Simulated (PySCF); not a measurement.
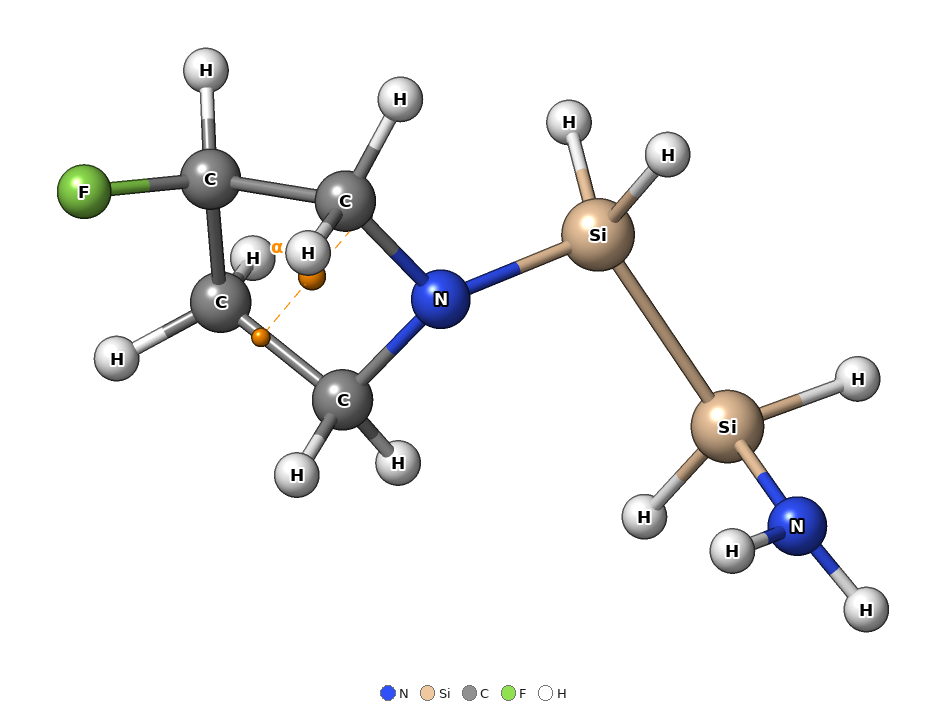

The small points mark where nucleus-independent chemical shifts (NICS) were computed: at the centre of each lettered ring and 1 Å above and below it. The computed structure is the end point of a GFN2-xTB optimisation. No frequency run is at hand to confirm it as a minimum. Properties computed with GIAO PBE0/pcSseg-1 NMR shielding, non-relativistic, gas phase (PySCF 2.14.0).

Give NICS(0), NICS(1) and the out-of-plane component NICS(1)zz for each ring (means of the two sides).

```tsv
ring	members	NICS(0)	NICS(1)	NICS(1)zz
α	C4N	−5.2	−3.9	−5.0
```

Values in ppm.

What do the values say about the ring currents?

Ring α: weak, as in a non-aromatic ring. NICS is one index among several.

The geometry is semi-empirical. Around Si such bond lengths and angles can be off by a tenth of an ångström or more and by several degrees, and values that hang on the shape move with them.

The PBE0/pcSseg-1 NMR shielding run behind this (22 atoms in its input) took 73 s (wall time) on one thread of Arm Neoverse V1, with a peak memory of 1 GiB. The host was shared, so the time is rough.
